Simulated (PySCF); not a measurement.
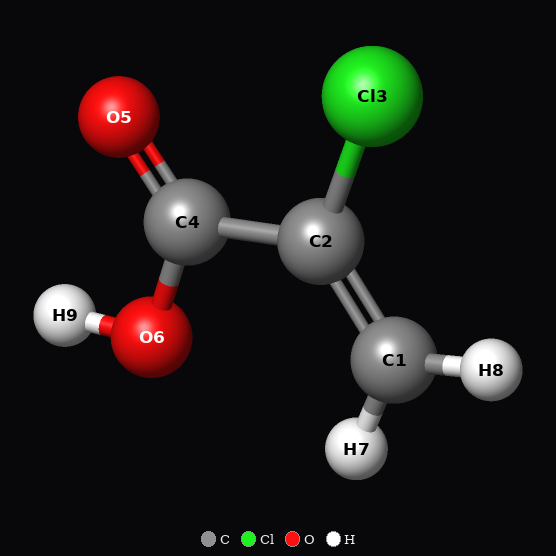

Atoms carry their numbers in the input. The geometry was computed by an optimisation with PBE0-D3(BJ)/def2-SVP. No frequency run is at hand to confirm it as a minimum.

Which atoms are bonded, and how long are the bonds?

| bond | length (Å) | order |
| --- | --- | --- |
| C1–C2 | 1.336 | double |
| C1–H7 | 1.091 | single |
| C1–H8 | 1.091 | single |
| C2–Cl3 | 1.721 | single |
| C2–C4 | 1.496 | single |
| C4–O5 | 1.199 | double |
| C4–O6 | 1.339 | single |
| O6–H9 | 0.969 | single |

Time and hardware: the PBE0-D3(BJ)/def2-SVP geometry optimisation behind this (9 atoms in its input) needed 22 s of wall time on one thread (processor not recorded).
